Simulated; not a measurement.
SiH$_{2}$BrClF$_{2}$: several calculations on one system

**1. Relaxation**

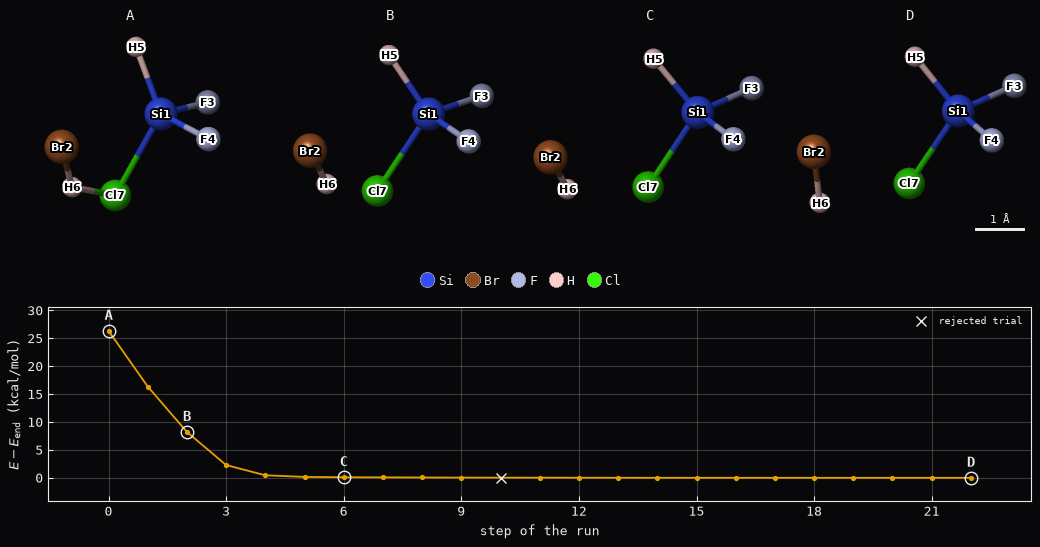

Frames of a relaxation of SiH2BrClF2 (started from a transition state, displaced along its imaginary mode), marked on the history of the run. The picture is a ball-and-stick view, seen from a free direction.

Level of theory: RKS PBE0-D4/def2-TZVP. Settings: force threshold 0.005 eV/Å; at most 200 steps.

### Describe the path.

The largest move after the best rigid fit is that of H6, 1.03 Å. Largest moves by element: H 1.03 Å, Br 0.74 Å, F 0.64 Å, Cl 0.51 Å, Si 0.50 Å. Some distances before and after: H6–Cl7 1.644 → 3.086 Å, Si1–Br2 2.691 → 3.929 Å, Br2–Cl7 2.988 → 3.985 Å, Si1–Cl7 2.133 → 2.026 Å. Bonds break, among them: H6–Cl7 (1.64 → 3.09 Å). Among the angles between lasting bonds that change: H5–Si1–Cl7 129.9° → 111.7°, F3–Si1–Cl7 91.4° → 108.2°, F3–Si1–H5 100.9° → 109.8°. The energy falls by 26.3 kcal/mol in 21 accepted moves (22 points after the start). Largest force component: 1.4 eV/Å at the start, 0.0022 eV/Å at the end. The line search rejected the trial step at point 10 of the run, counted from 0. From step 0 to 2: Br2 moves most (0.38 Å), energy −18.1 kcal/mol. From step 2 to 6: H6 moves most (0.55 Å), energy −8.12 kcal/mol. From step 6 to 22: H6 moves most (0.37 Å), energy −0.10 kcal/mol.

```csv
step,"E − E(0), kcal/mol","largest force component, eV/Å",note
0,0.00,1.4339,
1,-9.98,1.2313,
2,-18.13,1.4540,
3,-24.06,0.8655,
4,-25.89,0.1647,
5,-26.18,0.0668,
6,-26.25,0.0458,
7,-26.27,0.0842,
8,-26.29,0.0462,
9,-26.31,0.0774,
10,-26.30,0.2116,rejected
11,-26.32,0.0152,
12,-26.33,0.0913,
13,-26.34,0.0386,
14,-26.34,0.0124,
15,-26.34,0.0119,
16,-26.34,0.0288,
17,-26.34,0.0117,
18,-26.35,0.0210,
19,-26.35,0.0118,
20,-26.35,0.0056,
21,-26.35,0.0063,
22,-26.35,0.0022,
```

**2. Relaxation**

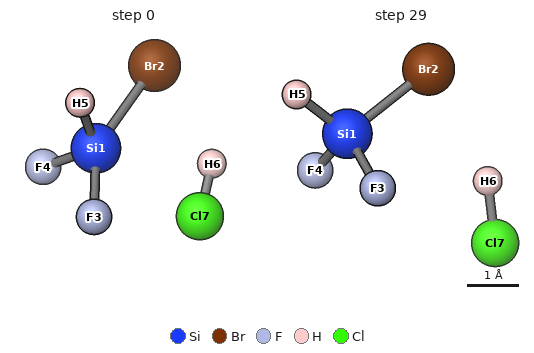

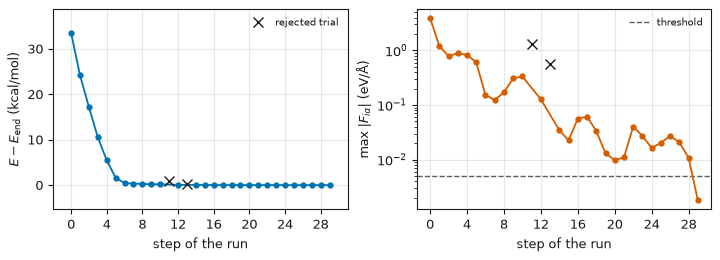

First and last geometry of a relaxation of SiH2BrClF2 (started from a transition state, displaced along its imaginary mode), with the history of the run. Style: ball-and-stick. Shown from a free direction.

These are results of RKS PBE0-D4/def2-TZVP, not measurements. (force threshold 0.005 eV/Å; at most 200 steps)

### Read the history and describe the run.

It converged. Cl7 moves most after the best rigid fit: 1.23 Å. By element the largest moves are Cl 1.23 Å, H 1.04 Å, F 0.74 Å, Br 0.64 Å, Si 0.49 Å. Among the contacts that change: Si1–Cl7 2.621 → 4.199 Å, Br2–Cl7 3.159 → 3.946 Å, Br2–H6 2.282 → 2.727 Å, Si1–Br2 2.309 → 2.195 Å. Among the angles between lasting bonds that change: Br2–Si1–F3 150.8° → 108.7°, Br2–Si1–H5 91.6° → 110.9°, F3–Si1–H5 96.4° → 110.1°. The energy falls by 33.5 kcal/mol in 27 accepted moves (29 points after the start). The largest force component goes from 4 to 0.0018 eV/Å. The line search rejected the trial steps at points 11, 13 of the run, counted from 0. Cost: 60 s on 8 threads of Arm Neoverse V2, on a shared host.

```tsv
step	E − E(0), kcal/mol	largest force component, eV/Å	note
0	0.00	3.9593	
1	-9.31	1.2118	
2	-16.28	0.7866	
3	-22.96	0.8921	
4	-28.02	0.8279	
5	-31.85	0.6081	
6	-33.01	0.1536	
7	-33.13	0.1234	
8	-33.20	0.1712	
9	-33.28	0.3082	
10	-33.28	0.3335	
11	-32.54	1.3338	rejected
12	-33.41	0.1270	
13	-33.30	0.5682	rejected
14	-33.44	0.0346	
15	-33.44	0.0224	
16	-33.45	0.0566	
17	-33.46	0.0610	
18	-33.46	0.0334	
19	-33.46	0.0130	
20	-33.46	0.0098	
21	-33.46	0.0110	
22	-33.47	0.0403	
23	-33.47	0.0271	
24	-33.47	0.0164	
25	-33.47	0.0204	
26	-33.47	0.0271	
27	-33.47	0.0208	
28	-33.47	0.0107	
29	-33.47	0.0018
```

**3. Reaction**

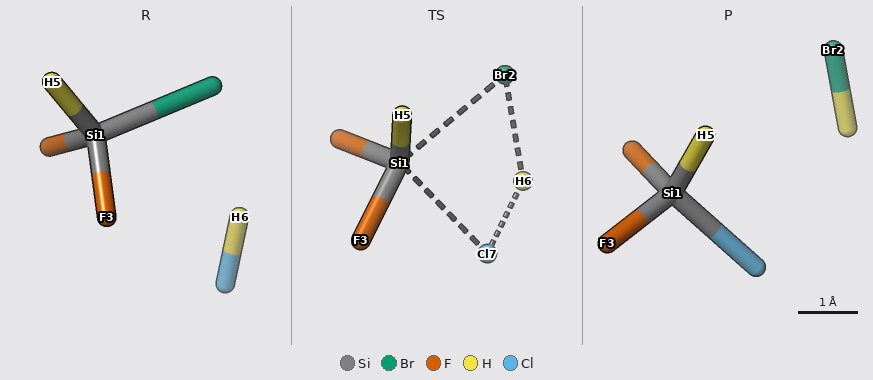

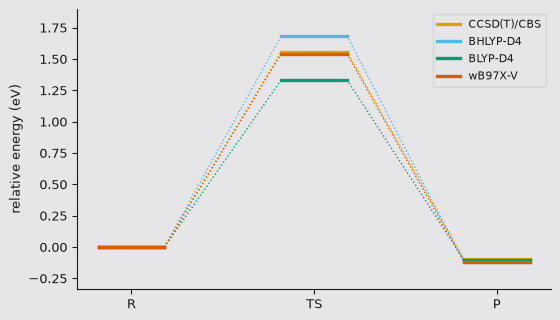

A reaction step of SiH2BrClF2, with its energy diagram. A stick model, seen from a free direction. Dashed sticks mark bonds that form or break.

Stationary points at PBE0-D4/def2-TZVP, single-point energies with CCSD(T)/CBS, BHLYP-D4, BLYP-D4, wB97X-V (def2-TZVPP where no basis is named). The energies are electronic, without zero-point or thermal terms, and both ends are the minima reached downhill from the saddle, with any fragments still in contact. CCSD(T)/CBS stands for a frozen-core estimate: MP2 correlation extrapolated from def2-TZVPP and def2-QZVPP, CCSD(T) minus MP2 from the smaller set.

**Describe the step and its energetics.**

Counted by bonded pieces, R holds HCl + SiHBrF₂ and P holds HBr + SiHClF₂. From R over the saddle to P, bonds form: Cl–Si (4.20 → 2.38 → 2.03 Å), Br–H (2.73 → 1.88 → 1.42 Å). Bonds break: Br–Si (2.19 → 2.50 → 3.93 Å), Cl–H (1.28 → 1.41 → 3.09 Å). The saddle has one imaginary mode, 325i cm⁻¹. With CCSD(T)/CBS the barrier is 1.56 eV from R and 1.65 eV from P, and P lies 0.09 eV below R.

| level | barrier from R (eV) | barrier from P (eV) | P less R (eV) |
| --- | --- | --- | --- |
| CCSD(T)/CBS | 1.56 | 1.65 | −0.09 |
| BHLYP-D4 | 1.69 | 1.80 | −0.12 |
| BLYP-D4 | 1.33 | 1.44 | −0.10 |
| wB97X-V | 1.54 | 1.66 | −0.12 |

Against CCSD(T)/CBS, wB97X-V comes closest on the barrier from R (−0.02 eV) and BLYP-D4 misses most (−0.22 eV).

Limits of the set-up: the start holds two separate molecules, 2.7 Å apart at their closest, whose relative position is a soft coordinate.
